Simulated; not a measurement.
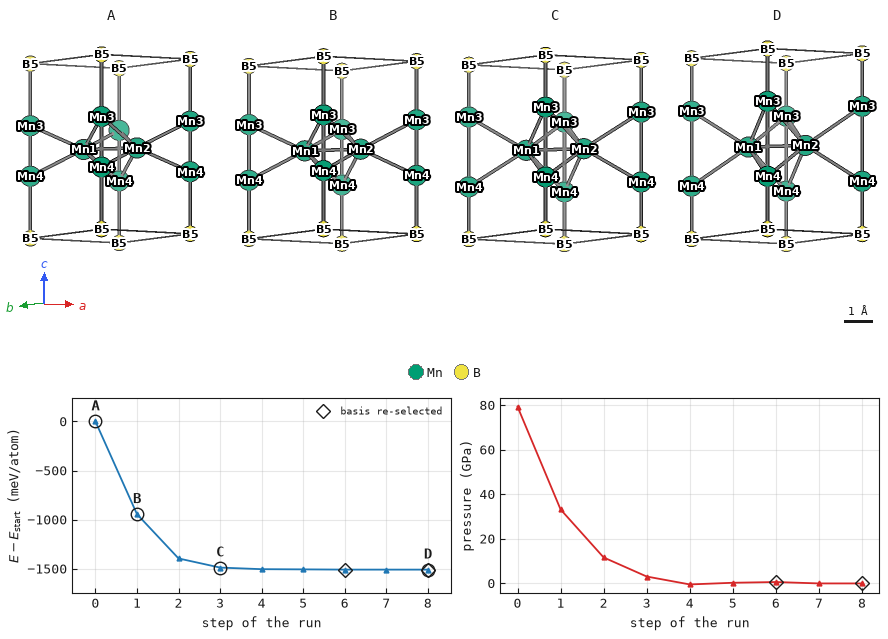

Frames of a relaxation of solid Mn4B (a generated structure, set up in P6/mmm) (coarse preliminary run), marked on the history of the run. The picture is a ball-and-stick view of the cell of the calculation, seen from a free direction.

Theory: DFT PBE, scalar-relativistic, plane waves, PAW. Set-up: plane-wave cutoff 420 eV; k-point mesh 6 × 6 × 4; occupations gaussian; smearing width 0.1 eV; collinear spin; cell and atoms relaxed; force threshold 0.04 eV/Å; at most 70 steps.

What happens along the run?

The energy falls by 1509 meV per atom in 6 accepted moves (8 points after the start). The largest force component goes from 15 to 0.0069 eV/Å. Pressure: 79.32 GPa at the start and −0.06 GPa at the end. The SCF was repeated twice at an unchanged geometry on a basis and grid sized afresh for the cell, which shifted the energy by 2.4 meV per atom at most. The largest moves relative to the cell, 0.41 Å, are those of Mn3 and Mn4. Mn4 goes along −c. B stays in place. Cell: a = b 3.390 → 3.620 Å (+6.8 %), c 6.382 → 6.598 Å (+3.4 %). Volume +17.9 %. Among the contacts that change: Mn3–Mn4 1.846 → 2.737 Å, Mn3–B5 2.268 → 1.930 Å, Mn1–Mn3 2.164 → 2.498 Å, Mn1–Mn2 1.957 → 2.090 Å. The space group stays P6/mmm (No. 191). The program noted that the starting moments weren't kept. The run may lie on a higher electronic state than the lowest, so the end point isn't shown to be the ground-state structure. Cost: 2.3 min on 1 thread of Intel(R) Xeon(R) Platinum 8259CL CPU @ 2.50GHz (Skylake/Cascade Lake) (shared host), peak memory 0.49 GiB. From step 0 to 1: Mn atoms move most (0.10 Å), volume +8.8 %, energy −944 meV per atom. From step 1 to 3: Mn atoms move most (0.25 Å), volume +6.8 %, energy −544 meV per atom. From step 3 to 8: Mn atoms move most (0.05 Å), volume +1.5 %, energy −20.8 meV per atom.
